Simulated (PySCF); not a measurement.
**C₆H₃FO₂S: spin–spin coupling calculation**

- system: C₆H₃FO₂S
- method: B97-2/IGLO-II indirect spin-spin coupling, non-relativistic, gas phase (PySCF 2.14.0)

The geometry comes from this level: GFN2-xTB.

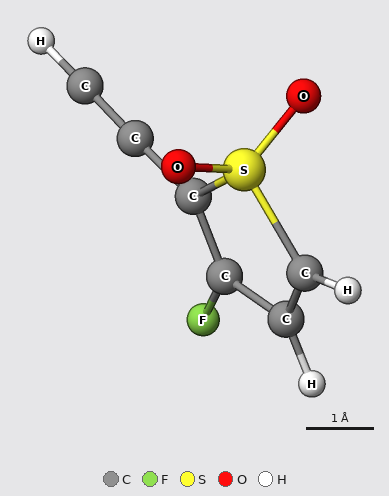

Fig. 1: The structure as given in the input (ball-and-stick view, seen at a tilt). Bond lengths as drawn: C–C 1.20 to 1.45 Å, C–F 1.34 Å, C–H 1.05 to 1.08 Å, C–S 1.81 to 1.83 Å and O–S 1.43 Å.

## Results in brief

| quantity | value |
| --- | --- |
| outcome | converged |
| total energy | −878.725169 hartree |
| HOMO | −7.13 eV |
| LUMO | −2.94 eV |
| dipole moment | 3.23 D |
| hardware | 1 CPU thread, shared host |
| wall time | 57 s |
| peak memory | 1 GiB |

## Notes

Settings chosen away from the usual ones: B97-2/IGLO-II.

## The input
```
{"job": {"kind": "j", "xc": "B97-2", "basis": "IGLO-II"}, "charge": 0, "multiplicity": 1}
C      3.172080     0.260811     0.180775
C      1.970232     0.277320     0.102742
C      0.589199     0.232339     0.018384
C     -0.334175     1.192068    -0.121033
F     -0.069069     2.501121    -0.213485
C     -1.724594     0.777514    -0.174620
C     -1.927295    -0.530044    -0.081428
S     -0.326589    -1.347249     0.088369
O     -0.196330    -1.948566     1.381049
O     -0.037840    -2.146555    -1.063707
H      4.219267     0.267321     0.246936
H     -2.487195     1.533360    -0.284417
H     -2.852079    -1.068955    -0.097292
```

The first line tells a small driver script what to run in PySCF; the rest is the geometry in Å.

Run as:
```bash
OMP_NUM_THREADS=1 python <driver script> task.json out
```

## Output
```
coarse grid: 13264 points
cycle   1  E = -878.3899658219  dE =  2.610e+00  |g| = 1.301e+00  |ddm| = 3.734e+00
cycle   2  E = -876.7735254615  dE =  1.616e+00  |g| = 3.078e+00  |ddm| = 2.734e+00
cycle   3  E = -878.6626248368  dE = -1.889e+00  |g| = 3.667e-01  |ddm| = 2.183e+00
cycle   4  E = -878.6878169095  dE = -2.519e-02  |g| = 2.021e-01  |ddm| = 4.422e-01
cycle   5  E = -878.6946316768  dE = -6.815e-03  |g| = 1.093e-01  |ddm| = 1.694e-01
cycle   6  E = -878.6974554973  dE = -2.824e-03  |g| = 2.118e-02  |ddm| = 7.282e-02
cycle   7  E = -878.6975372678  dE = -8.177e-05  |g| = 9.490e-03  |ddm| = 1.934e-02
cycle   8  E = -878.6975563919  dE = -1.912e-05  |g| = 2.731e-03  |ddm| = 9.077e-03
cycle   9  E = -878.6975580906  dE = -1.699e-06  |g| = 8.103e-04  |ddm| = 2.411e-03
final grid: 129136 points
cycle  10  E = -878.7251577645  dE = -1.293e-04  |g| = 9.064e-03  |ddm| = 3.131e-02
cycle  11  E = -878.7251373171  dE =  2.045e-05  |g| = 1.375e-02  |ddm| = 1.402e-02
cycle  12  E = -878.7251680017  dE = -3.068e-05  |g| = 1.816e-03  |ddm| = 1.030e-02
cycle  13  E = -878.7251685919  dE = -5.902e-07  |g| = 1.009e-03  |ddm| = 1.961e-03
cycle  14  E = -878.7251688057  dE = -2.138e-07  |g| = 2.104e-04  |ddm| = 7.098e-04
cycle  15  E = -878.7251688141  dE = -8.431e-09  |g| = 9.717e-05  |ddm| = 1.770e-04
cycle  16  E = -878.7251688162  dE = -2.033e-09  |g| = 2.202e-05  |ddm| = 7.067e-05
cycle  17  E = -878.7251688163  dE = -1.173e-10  |g| = 4.918e-06  |ddm| = 2.185e-05
```

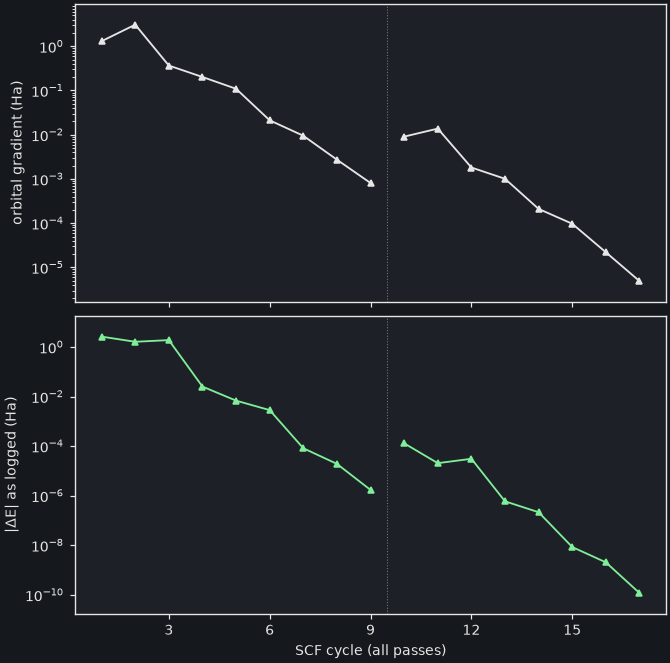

Fig. 2: Convergence of the self-consistent field: orbital gradient and size of the energy change against the SCF cycle. The dotted line marks the change from a coarse to the final integration grid. The first 9 cycles use a coarse grid, the final grid takes over at cycle 10, and the field converges after 17 cycles in all.

```
converged SCF energy = -878.7251688163

Indirect spin-spin couplings (Hz)
  i      j    bonds     total        FC       PSO       DSO        SD
  0 C    4 F    4      8.866     3.091    -1.550    -0.125     7.450
  0 C   10 H    1    248.443   250.154    -2.183     0.472         -
  0 C   11 H    5      0.929     0.936     0.282    -0.290         -
  0 C   12 H    5     -0.761    -0.981     0.534    -0.314         -
  1 C    4 F    3     -4.893    -1.896    -0.473     0.076    -2.600
  1 C   10 H    2     45.851    41.565     5.393    -1.107         -
  1 C   12 H    4      2.141     2.225     0.284    -0.368         -
  2 C    4 F    2      0.100     9.543   -22.769    -0.036    13.361
  2 C   10 H    3      6.936     7.146     0.160    -0.370         -
  2 C   11 H    3      3.001     3.016     0.389    -0.404         -
  2 C   12 H    3      0.165     0.050     0.540    -0.425         -
  3 C    4 F    1   -384.376  -358.980   -20.391     1.018    -6.022
  3 C   10 H    4     -4.929    -4.549    -0.135    -0.245         -
  3 C   11 H    2     -4.932    -4.607    -0.298    -0.026         -
  3 C   12 H    3     14.511    14.494     0.394    -0.377         -
  4 F    5 C    2     33.956    32.538    -3.269    -0.015     4.702
  4 F    6 C    3     -3.546    -0.993     3.621    -0.314    -5.861
  4 F    7 S    3     -2.336    -1.976    -0.806    -0.059     0.504
  4 F    8 O    4     -0.735     0.304    -2.265     0.166     1.060
  4 F    9 O    4     -0.742     0.300    -2.307     0.165     1.100
  4 F   10 H    5     -3.181    -2.115    -0.249    -0.657    -0.160
  4 F   11 H    3      5.964     6.545    -0.439     0.106    -0.248
  4 F   12 H    4      3.303     3.196     1.455    -1.418     0.071
  5 C   10 H    5      1.710     1.741     0.223    -0.253         -
  5 C   11 H    1    160.529   159.896    -0.411     1.044         -
  5 C   12 H    2      0.309     1.718    -0.996    -0.413         -
  6 C   10 H    5     -1.994    -2.096     0.372    -0.270         -
  6 C   11 H    2     -0.342     1.056    -1.025    -0.373         -
  6 C   12 H    1    189.487   189.484    -1.051     1.054         -
  7 S   10 H    4     -1.377    -1.350     0.024    -0.052         -
  7 S   11 H    3     11.023    11.017     0.101    -0.095         -
  7 S   12 H    2      4.705     4.771    -0.062    -0.004         -
  8 O   12 H    3      0.043     0.085    -0.157     0.115         -
  9 O   12 H    3      0.043     0.086    -0.158     0.115         -
 10 H   11 H    6     -0.646    -0.515     0.847    -0.977         -
 10 H   12 H    6      0.599     0.701     0.938    -1.040         -
 11 H   12 H    3      7.346     7.624     0.526    -0.804         -
```

Hardware: one thread of Arm Neoverse V2. The machine was shared with other jobs.
